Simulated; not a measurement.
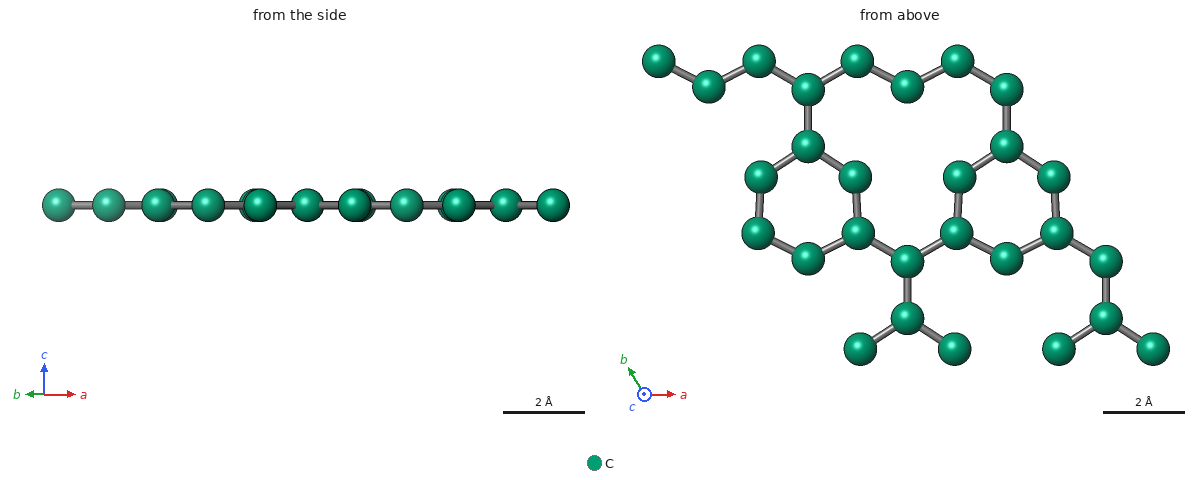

A ball-and-stick picture of a periodic sheet, seen from the side and from above. The surface normal points up in side views; the vacuum is left out. 2×2 cells are drawn in the plane, with atoms at the edges repeated.

The cell holds 7 C.

Q: Read the thickness off the scale bar.

A: About 0.0 Å from the lowest to the highest atom.

Q: Describe the bonded network.

A: C takes three kinds of site: three a cell with three C in a distorted trigonal planar arrangement at about 1.4 Å; three a cell with two C in a bent arrangement at about 1.4 Å; one a cell with three C in a trigonal planar arrangement at about 1.4 Å. The contacts within bonding distance build C layers parallel to the surface.

It derives from a structure type filled with this element by a generator (whether the element takes this form wasn't checked). Atoms and cell were optimised with the program, DFT PBE, scalar-relativistic, plane waves, PAW.

The PBE cell relaxation behind this (7 atoms in its input) took 6.2 min on one thread of Intel Xeon at 2.5 GHz (Skylake/Cascade Lake), with a peak memory of 0.64 GiB. The host was shared, and the program was a development build.
